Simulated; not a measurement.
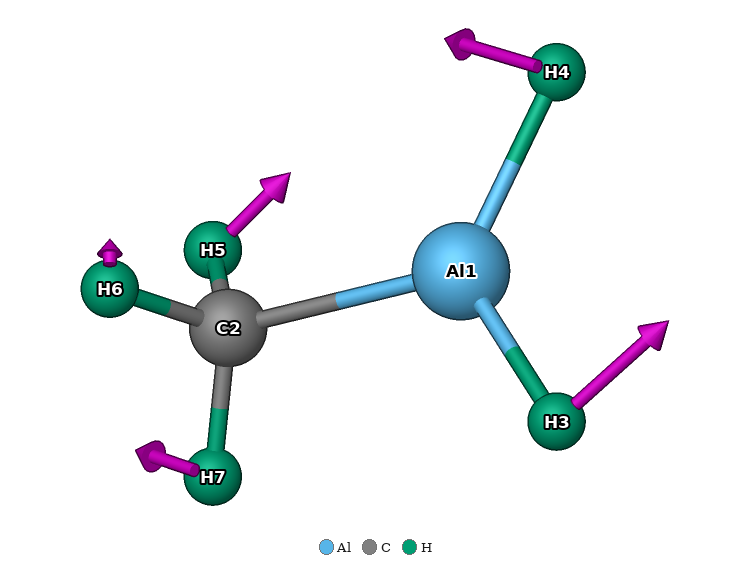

The arrows show one normal mode. Harmonic vibrations computed with RKS PBE0-D4/def2-TZVP at a stationary point of the same level.

Q: What kind of motion is it?

A: Mostly C–Al–H bending.

Q: Estimate its harmonic wavenumber.

A: 408 cm⁻¹; it is mode 2 of 15 counted from the lowest.

The PBE0-D4/def2-TZVP vibrational analysis behind this (7 atoms in its input) took 17 s of wall time on 4 threads of Arm Neoverse V1. The host was shared, and the program was a development build.
